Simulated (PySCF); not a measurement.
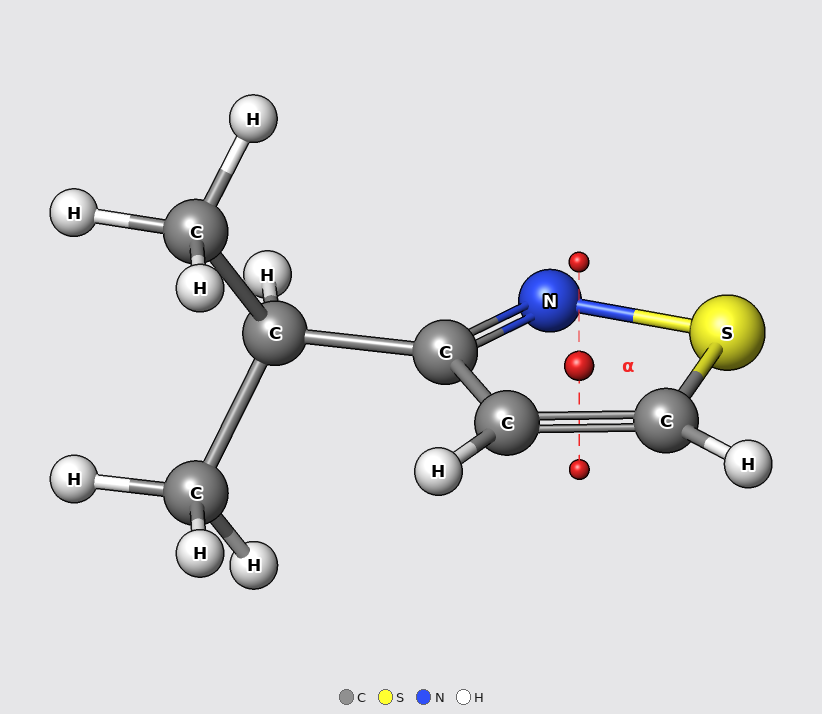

The small points mark where nucleus-independent chemical shifts (NICS) were computed: at the centre of each lettered ring and 1 Å above and below it. The geometry was computed by an optimisation with GFN2-xTB. No frequency run is at hand to confirm it as a minimum. Properties computed with GIAO PBE0/pcSseg-1 NMR shielding, non-relativistic, gas phase (PySCF 2.14.0).

Give NICS(0), NICS(1) and the out-of-plane component NICS(1)zz for each ring (means of the two sides).

```json
{"ring": "α", "members": "C3NS", "NICS(0)": "−12.8", "NICS(1)": "−12.0", "NICS(1)zz": "−29.1"}
```

Values in ppm.

Question: What do the values say about the ring currents?

Answer: Ring α: diatropic, as in an aromatic ring. NICS is one index among several.

Run time: the PBE0/pcSseg-1 NMR shielding run behind this (17 atoms in its input) needed 28 s of wall time on one thread of Arm Neoverse V1, with a peak memory of 0.84 GiB. The host was shared with other jobs.
